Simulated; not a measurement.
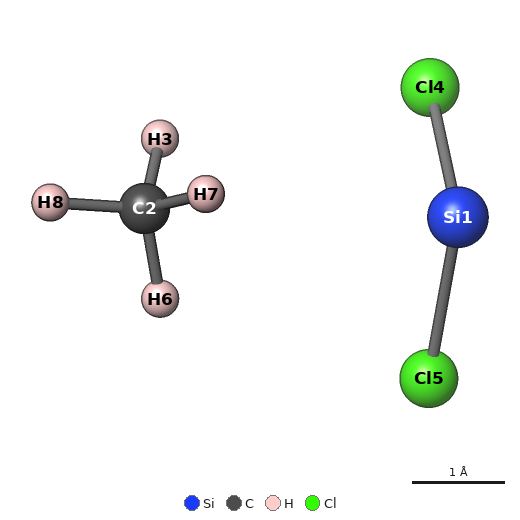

The computed structure is the end point of a PBE0-D4/def2-TZVP optimisation.

Which atoms are bonded, and how long are the bonds?

| bond | length (Å) |
| --- | --- |
| Si1–Cl4 | 2.080 |
| Si1–Cl5 | 2.080 |
| C2–H3 | 1.090 |
| C2–H6 | 1.090 |
| C2–H7 | 1.091 |
| C2–H8 | 1.090 |

Run time: the PBE0-D4/def2-TZVP run behind this (8 atoms in its input) took 2 min of wall time on 4 threads (processor not recorded). The program was a development build.
